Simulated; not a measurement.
**Geometry relaxation of CHClNSi**

- system: CHClNSi, multiplicity 2
- method: r2SCAN/def2-SVP, UKS

Figures and captions count atoms from 1; the log counts them from 0 in places.

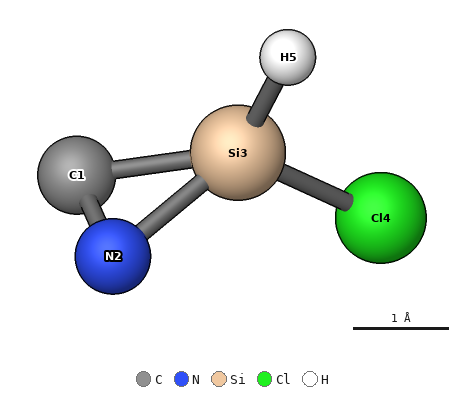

Fig. 1: The input geometry (ball-and-stick view, seen at a tilt; atoms are numbered from 1 in the order of the input). Bond lengths as drawn: Cl–Si 2.02 Å, C–N 1.27 Å, C–Si 1.76 Å, H–Si 1.47 Å and N–Si 1.77 Å.

**Input**
```yaml
crystal:
  periodic: [false, false, false]
  atoms:
    - {symbol: C, position_ang: [0.216600, -1.043700, -0.212100]}
    - {symbol: N, position_ang: [1.240300, -0.391700, 0.161000]}
    - {symbol: Si, position_ang: [-0.233900, 0.593200, 0.234800]}
    - {symbol: Cl, position_ang: [-0.525700, 2.070200, -1.116500]}
    - {symbol: H, position_ang: [-0.813600, 0.989400, 1.525400]}
basis:
  gaussian: {orbitals: def2-SVP}
magnetization: {spin_polarized: true, initial_magnetization: 1}
relax: {}
hamiltonian: {xc: {name: r2SCAN}}
```

Launched with:
```bash
dft run molecule.yaml --threads 1 --pin off --max-ram 3480MiB --events-out events.jsonl --progress --plain --runs-dir runs
```

**What the program printed**
```
The last accepted step is kept in runs//last_step.txt (removed where the run ends without a failure and the disk answers)
Functional definition: r2SCAN
  name "r2SCAN"
  parameter k0 = 0.174
  parameter k1 = 0.065
  parameter a1 = 4.9479
  exchange = r2scan_x(k0 = k0, k1 = k1, a1 = a1)
  correlation = r2scan_c
779 factors; their error is unknown
mean field evaluation 1: about -22926.1711 eV, gradient 2.8e1 eV
mean field evaluation 2: about -22911.6117 eV, gradient 5.8e1 eV
mean field evaluation 4: about -22930.1100 eV, gradient 8.9e0 eV
mean field evaluation 8: about -22930.4855 eV, gradient 2.1e-1 eV
mean field evaluation 16: about -22930.4243 eV, gradient 1.7e-3 eV
mean field -22930.42431718 eV, -842.6775508567 hartree, gradient 8.6e-6 eV, S^2 0.758546; 0 other end points of the search recorded, 0 dependent functions left out
the calculation of the forces begins
reference -22930.42432459 eV, -842.6775511289 hartree; 23, 22 occupied and 46, 47 virtual orbitals, 779 factors
relax step   1: F+E_penalty+E_count = -22930.42431718 eV  Δ(F+E_penalty+E_count) = +0.000e0 eV  max|allowed force component| = 2.073e0 eV/Å  Δτ_max = 0.0000 Å  (36 SCF iters, accepted)
these checks for a lower state are left out or cut short: starts, cluster_reference, orbital_swaps, neighbouring_geometries, increment
779 factors; their error is unknown
mean field -22930.54349552 eV, -842.6819305796 hartree, gradient 2.0e-5 eV, S^2 0.759652; 0 other end points of the search recorded, 0 dependent functions left out
the calculation of the forces begins
reference -22930.54350295 eV, -842.6819308527 hartree; 23, 22 occupied and 46, 47 virtual orbitals, 779 factors
relax step   2: F+E_penalty+E_count = -22930.54349552 eV  Δ(F+E_penalty+E_count) = -1.192e-1 eV  max|allowed force component| = 1.545e0 eV/Å  Δτ_max = 0.0358 Å  (39 SCF iters, accepted)
these checks for a lower state are left out or cut short: starts, cluster_reference, orbital_swaps, neighbouring_geometries, increment
779 factors; their error is unknown
mean field evaluation 32: about -22930.7193 eV, gradient 4.5e-1 eV
mean field -22930.66405156 eV, -842.6863609326 hartree, gradient 1.9e-5 eV, S^2 0.761048; 0 other end points of the search recorded, 0 dependent functions left out
the calculation of the forces begins
reference -22930.66405906 eV, -842.6863612079 hartree; 23, 22 occupied and 46, 47 virtual orbitals, 779 factors
relax step   3: F+E_penalty+E_count = -22930.66405156 eV  Δ(F+E_penalty+E_count) = -1.206e-1 eV  max|allowed force component| = 6.915e-1 eV/Å  Δτ_max = 0.1066 Å  (43 SCF iters, accepted)
these checks for a lower state are left out or cut short: starts, cluster_reference, orbital_swaps, neighbouring_geometries, increment
779 factors; their error is unknown
mean field -22930.71909573 eV, -842.6883837685 hartree, gradient 1.5e-5 eV, S^2 0.759056; 0 other end points of the search recorded, 0 dependent functions left out
the calculation of the forces begins
reference -22930.71910335 eV, -842.6883840486 hartree; 23, 22 occupied and 46, 47 virtual orbitals, 779 factors
relax step   4: F+E_penalty+E_count = -22930.71909573 eV  Δ(F+E_penalty+E_count) = -5.504e-2 eV  max|allowed force component| = 3.821e-1 eV/Å  Δτ_max = 0.1175 Å  (43 SCF iters, accepted)
these checks for a lower state are left out or cut short: starts, cluster_reference, orbital_swaps, neighbouring_geometries, increment
779 factors; their error is unknown
mean field -22930.72648434 eV, -842.6886552949 hartree, gradient 1.4e-5 eV, S^2 0.757476; 0 other end points of the search recorded, 0 dependent functions left out
the calculation of the forces begins
reference -22930.72649199 eV, -842.6886555759 hartree; 23, 22 occupied and 46, 47 virtual orbitals, 779 factors
relax step   5: F+E_penalty+E_count = -22930.72648434 eV  Δ(F+E_penalty+E_count) = -7.389e-3 eV  max|allowed force component| = 2.371e-1 eV/Å  Δτ_max = 0.0521 Å  (39 SCF iters, accepted)
these checks for a lower state are left out or cut short: starts, cluster_reference, orbital_swaps, neighbouring_geometries, increment
779 factors; their error is unknown
mean field -22930.72581025 eV, -842.6886305225 hartree, gradient 2.1e-5 eV, S^2 0.757435; 0 other end points of the search recorded, 0 dependent functions left out
the calculation of the forces begins
reference -22930.72581791 eV, -842.6886308039 hartree; 23, 22 occupied and 46, 47 virtual orbitals, 779 factors
relax step   6: F+E_penalty+E_count = -22930.72581025 eV  Δ(F+E_penalty+E_count) = +6.741e-4 eV  max|allowed force component| = 4.581e-1 eV/Å  Δτ_max = 0.0157 Å  (37 SCF iters, rejected (line search))
these checks for a lower state are left out or cut short: starts, cluster_reference, orbital_swaps, neighbouring_geometries, increment
779 factors; their error is unknown
mean field evaluation 64: about -22930.7279 eV, gradient 4.2e-5 eV
mean field -22930.72791794 eV, -842.6887079788 hartree, gradient 2.1e-5 eV, S^2 0.757546; 0 other end points of the search recorded, 0 dependent functions left out
the calculation of the forces begins
reference -22930.72792560 eV, -842.6887082600 hartree; 23, 22 occupied and 46, 47 virtual orbitals, 779 factors
relax step   7: F+E_penalty+E_count = -22930.72791794 eV  Δ(F+E_penalty+E_count) = -1.434e-3 eV  max|allowed force component| = 4.792e-2 eV/Å  Δτ_max = 0.0076 Å  (37 SCF iters, accepted)
these checks for a lower state are left out or cut short: starts, cluster_reference, orbital_swaps, neighbouring_geometries, increment
779 factors; their error is unknown
mean field -22930.72807309 eV, -842.6887136803 hartree, gradient 1.7e-5 eV, S^2 0.757533; 0 other end points of the search recorded, 0 dependent functions left out
the calculation of the forces begins
reference -22930.72808074 eV, -842.6887139616 hartree; 23, 22 occupied and 46, 47 virtual orbitals, 779 factors
relax step   8: F+E_penalty+E_count = -22930.72807309 eV  Δ(F+E_penalty+E_count) = -1.551e-4 eV  max|allowed force component| = 4.692e-2 eV/Å  Δτ_max = 0.0067 Å  (38 SCF iters, accepted)
these checks for a lower state are left out or cut short: starts, cluster_reference, orbital_swaps, neighbouring_geometries, increment
779 factors; their error is unknown
mean field -22930.72824422 eV, -842.6887199691 hartree, gradient 2.0e-5 eV, S^2 0.757650; 0 other end points of the search recorded, 0 dependent functions left out
the calculation of the forces begins
reference -22930.72825187 eV, -842.6887202505 hartree; 23, 22 occupied and 46, 47 virtual orbitals, 779 factors
relax step   9: F+E_penalty+E_count = -22930.72824422 eV  Δ(F+E_penalty+E_count) = -1.711e-4 eV  max|allowed force component| = 5.399e-2 eV/Å  Δτ_max = 0.0106 Å  (38 SCF iters, accepted)
these checks for a lower state are left out or cut short: starts, cluster_reference, orbital_swaps, neighbouring_geometries, increment
779 factors; their error is unknown
mean field -22930.72845499 eV, -842.6887277150 hartree, gradient 1.5e-5 eV, S^2 0.757563; 0 other end points of the search recorded, 0 dependent functions left out
the calculation of the forces begins
reference -22930.72846265 eV, -842.6887279964 hartree; 23, 22 occupied and 46, 47 virtual orbitals, 779 factors
relax step  10: F+E_penalty+E_count = -22930.72845499 eV  Δ(F+E_penalty+E_count) = -2.108e-4 eV  max|allowed force component| = 2.221e-2 eV/Å  Δτ_max = 0.0058 Å  (38 SCF iters, accepted)
these checks for a lower state are left out or cut short: starts, cluster_reference, orbital_swaps, neighbouring_geometries, increment
779 factors; their error is unknown
mean field -22930.72851320 eV, -842.6887298541 hartree, gradient 1.6e-5 eV, S^2 0.757500; 0 other end points of the search recorded, 0 dependent functions left out
the calculation of the forces begins
reference -22930.72852086 eV, -842.6887301356 hartree; 23, 22 occupied and 46, 47 virtual orbitals, 779 factors
relax step  11: F+E_penalty+E_count = -22930.72851320 eV  Δ(F+E_penalty+E_count) = -5.821e-5 eV  max|allowed force component| = 1.392e-2 eV/Å  Δτ_max = 0.0034 Å  (39 SCF iters, accepted)
these checks for a lower state are left out or cut short: starts, cluster_reference, orbital_swaps, neighbouring_geometries, increment
779 factors; their error is unknown
mean field evaluation 96: about -22930.7869 eV, gradient 3.5e-1 eV
mean field -22930.72856328 eV, -842.6887316946 hartree, gradient 1.4e-5 eV, S^2 0.757348; 0 other end points of the search recorded, 0 dependent functions left out
the calculation of the forces begins
reference -22930.72857095 eV, -842.6887319762 hartree; 23, 22 occupied and 46, 47 virtual orbitals, 779 factors
relax step  12: F+E_penalty+E_count = -22930.72856328 eV  Δ(F+E_penalty+E_count) = -5.008e-5 eV  max|allowed force component| = 7.955e-3 eV/Å  Δτ_max = 0.0047 Å  (39 SCF iters, accepted)
```

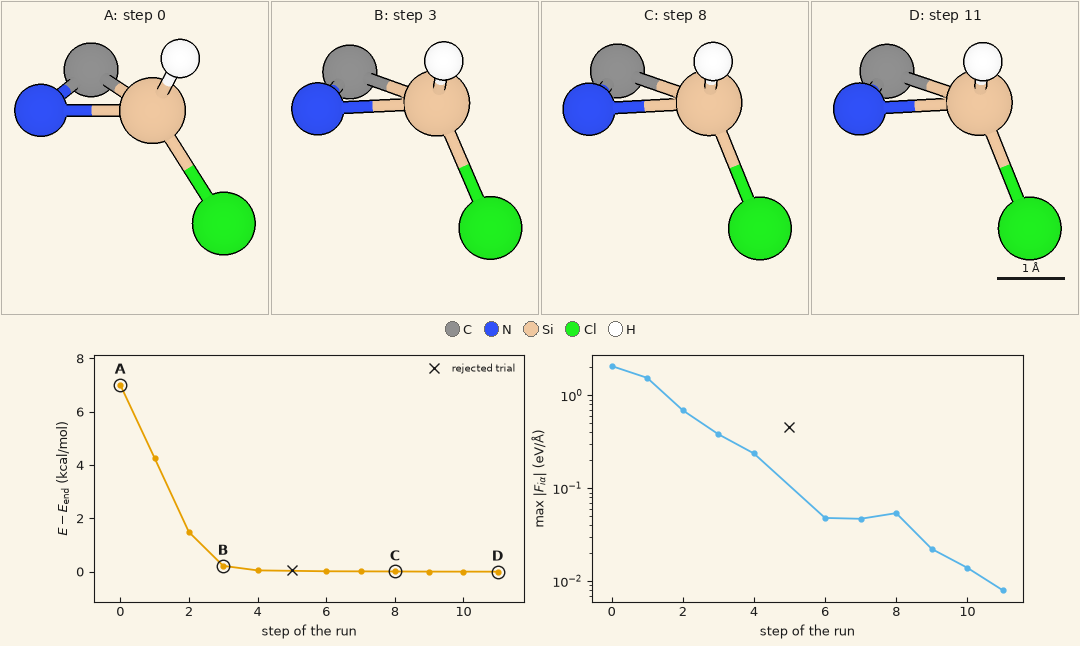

Fig. 2: Frames of the relaxation (ball-and-stick view, seen at a tilt) above the curves, on which the letters mark them (the first geometry is step 0 here and step 1 in the log).

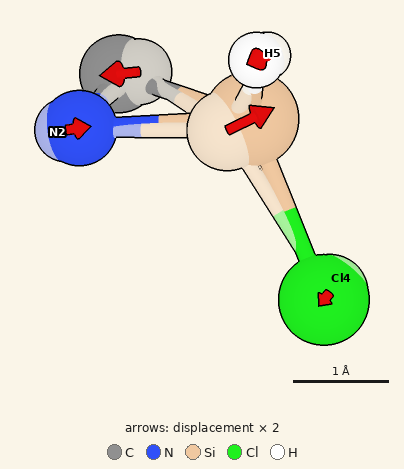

Fig. 3: Start (faint) and end (solid) with the displacements as red arrows, magnified 2 times (ball-and-stick view, seen at a tilt). The two geometries are laid on each other by the best rigid fit. The energy falls by 7.02 kcal/mol in 11 geometry steps. The largest force component goes from 2.1 to 0.008 eV/Å. The line search rejected the trial step at point 5 (counted from 0) and went back. The atom that moves furthest after the best rigid fit is Si3 (0.29 Å). Largest moves by element: Si 0.29 Å, C 0.24 Å, H 0.16 Å, N 0.14 Å, Cl 0.10 Å. Distances before and after: C1–Si3 1.756 → 2.030 Å, N2–Si3 1.774 → 1.860 Å, C1–N2 1.270 → 1.208 Å, Si3–Cl4 2.023 → 2.054 Å. Among the angles that change: N2–Si3–H5 120.9° → 105.1°, C1–N2–Si3 68.1° → 79.8°, N2–Si3–Cl4 119.8° → 108.4°. (Atoms are counted from 1 in the order of the input.)

```
779 factors; their error is unknown
mean field -22930.72856328 eV, -842.6887316946 hartree, gradient 1.6e-5 eV, S^2 0.757348; 1 other end points of the search recorded, 0 dependent functions left out
the calculation of the forces begins
reference -22930.72857095 eV, -842.6887319762 hartree; 23, 22 occupied and 46, 47 virtual orbitals, 779 factors
Total energy: -22930.72857095 eV, -842.6887319762 hartree
Atom 0 at     0.408485    -1.182763    -0.269152 Å, force     0.007010     0.004725     0.003989 eV/Å
Atom 1 at     1.118422    -0.319172     0.187878 Å, force    -0.007926    -0.007955    -0.004526 eV/Å
Atom 2 at    -0.521383     0.558044     0.207585 Å, force     0.004167     0.003417     0.002089 eV/Å
Atom 3 at    -0.439976     2.113651    -1.130895 Å, force    -0.001501     0.000738    -0.000597 eV/Å
Atom 4 at    -0.681847     1.047639     1.597184 Å, force    -0.001750    -0.000925    -0.000955 eV/Å
Dipole moment:    -0.222687     0.161678     0.204536 e Å
```

**Trajectory as extended XYZ (Å, eV, eV/Å), 12 frames, from step=1 to step=12**
```
5
Properties=species:S:1:pos:R:3:forces:R:3 step=1 energy=-22930.42432
C     0.2166   -1.0437   -0.2121    2.0506  -1.2591  -0.1333
N     1.2403   -0.3917    0.1610   -1.0774  -1.0890  -0.5168
Si   -0.2339    0.5932    0.2348   -1.0486   2.0727   0.9028
Cl   -0.5257    2.0702   -1.1165    0.0137   0.2831  -0.3485
H    -0.8136    0.9894    1.5254    0.0617  -0.0077   0.0959
5
Properties=species:S:1:pos:R:3:forces:R:3 step=2 energy=-22930.54350
C     0.2438   -1.0631   -0.2249    1.1621  -0.8875  -0.1336
N     1.2248   -0.3879    0.1614   -0.4537  -0.6132  -0.2688
Si   -0.2658    0.5945    0.2430   -0.8500   1.5455   0.3493
Cl   -0.5145    2.0822   -1.1411    0.0609  -0.0541   0.0419
H    -0.8046    0.9917    1.5541    0.0807   0.0093   0.0112
5
Properties=species:S:1:pos:R:3:forces:R:3 step=3 energy=-22930.66405
C     0.3093   -1.1250   -0.2390    0.6915   0.0773   0.1066
N     1.1943   -0.3550    0.1513   -0.4502  -0.4728  -0.1447
Si   -0.3695    0.5721    0.2327   -0.4044   0.5039   0.0633
Cl   -0.4772    2.0966   -1.1334    0.0236  -0.0449   0.0339
H    -0.7731    1.0287    1.5810    0.1395  -0.0634  -0.0592
5
Properties=species:S:1:pos:R:3:forces:R:3 step=4 energy=-22930.71910
C     0.3753   -1.1492   -0.2722    0.1382  -0.1257  -0.0039
N     1.1416   -0.3321    0.1938    0.0746  -0.1019  -0.0376
Si   -0.4822    0.5494    0.2084   -0.2759   0.3821   0.2025
Cl   -0.4517    2.1047   -1.1363    0.0145  -0.0569   0.0402
H    -0.6993    1.0447    1.5989    0.0485  -0.0976  -0.2012
5
Properties=species:S:1:pos:R:3:forces:R:3 step=5 energy=-22930.72648
C     0.4010   -1.1681   -0.2702    0.1892   0.1966   0.1127
N     1.1251   -0.3161    0.1934   -0.2371  -0.2149  -0.1266
Si   -0.5339    0.5545    0.2047    0.1024   0.0332   0.0575
Cl   -0.4347    2.1081   -1.1376   -0.0262  -0.0140   0.0295
H    -0.6739    1.0391    1.6023   -0.0283  -0.0009  -0.0731
5
Properties=species:S:1:pos:R:3:forces:R:3 step=6 energy=-22930.72581 accepted=F
C     0.4039   -1.1731   -0.2643   -0.3338  -0.4152  -0.2237
N     1.1288   -0.3284    0.1874    0.2682   0.4581   0.2204
Si   -0.5231    0.5561    0.2043    0.0308  -0.0454   0.0289
Cl   -0.4431    2.1147   -1.1278    0.0172   0.0161  -0.0308
H    -0.6828    1.0480    1.5930    0.0176  -0.0136   0.0052
5
Properties=species:S:1:pos:R:3:forces:R:3 step=7 energy=-22930.72792
C     0.4007   -1.1686   -0.2692    0.0121  -0.0253  -0.0050
N     1.1255   -0.3199    0.1916   -0.0361   0.0070  -0.0040
Si   -0.5265    0.5557    0.2063    0.0479   0.0072   0.0182
Cl   -0.4379    2.1087   -1.1348   -0.0112   0.0040   0.0081
H    -0.6781    1.0414    1.5987   -0.0127   0.0071  -0.0173
5
Properties=species:S:1:pos:R:3:forces:R:3 step=8 energy=-22930.72807
C     0.4014   -1.1729   -0.2641   -0.0049  -0.0469  -0.0236
N     1.1250   -0.3176    0.1855   -0.0062   0.0188   0.0186
Si   -0.5255    0.5552    0.2058    0.0330   0.0201   0.0218
Cl   -0.4368    2.1106   -1.1319   -0.0142   0.0072  -0.0032
H    -0.6805    1.0422    1.5974   -0.0077   0.0007  -0.0137
5
Properties=species:S:1:pos:R:3:forces:R:3 step=9 energy=-22930.72824
C     0.4010   -1.1784   -0.2635    0.0160   0.0117   0.0001
N     1.1274   -0.3226    0.1842   -0.0540   0.0157   0.0041
Si   -0.5156    0.5588    0.2071    0.0182  -0.0325  -0.0140
Cl   -0.4422    2.1146   -1.1307    0.0060   0.0009  -0.0020
H    -0.6868    1.0449    1.5954    0.0138   0.0042   0.0117
5
Properties=species:S:1:pos:R:3:forces:R:3 step=10 energy=-22930.72846
C     0.4032   -1.1785   -0.2656    0.0008  -0.0222  -0.0120
N     1.1229   -0.3204    0.1871    0.0057   0.0100   0.0059
Si   -0.5179    0.5575    0.2066   -0.0067   0.0026  -0.0043
Cl   -0.4414    2.1138   -1.1304    0.0017   0.0040  -0.0075
H    -0.6831    1.0450    1.5948   -0.0015   0.0055   0.0178
5
Properties=species:S:1:pos:R:3:forces:R:3 step=11 energy=-22930.72851
C     0.4051   -1.1797   -0.2681    0.0136   0.0008   0.0026
N     1.1211   -0.3205    0.1886   -0.0064  -0.0101  -0.0072
Si   -0.5185    0.5578    0.2072   -0.0067   0.0030  -0.0048
Cl   -0.4414    2.1135   -1.1308    0.0018   0.0025  -0.0045
H    -0.6825    1.0463    1.5956   -0.0023   0.0038   0.0139
5
Properties=species:S:1:pos:R:3:forces:R:3 step=12 energy=-22930.72856
C     0.4085   -1.1828   -0.2692    0.0070   0.0047   0.0040
N     1.1184   -0.3192    0.1879   -0.0079  -0.0080  -0.0045
Si   -0.5214    0.5580    0.2076    0.0042   0.0034   0.0021
Cl   -0.4400    2.1137   -1.1309   -0.0015   0.0007  -0.0006
H    -0.6818    1.0476    1.5972   -0.0018  -0.0009  -0.0010
```

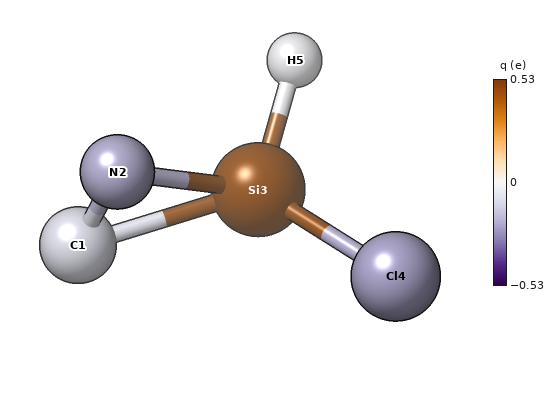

Fig. 4: Mulliken charges, as the colour of each atom (ball-and-stick view, seen at a tilt; atoms are numbered from 1 in the order of the input). By element: C −0.08, N −0.19, Si +0.50, Cl −0.21 and H −0.03 e.

**Key numbers**

```csv
quantity,value
outcome,converged
total energy,−842.688732 hartree
basis functions,69
largest force,0.012 eV/Å
⟨S²⟩,0.757
SCF solution under orbital rotations,stable
dipole moment,1.65 D
hardware,"1 thread of Arm Neoverse V1, 24 GiB of memory available, shared host"
wall time,81 s
peak memory,0.21 GiB
```
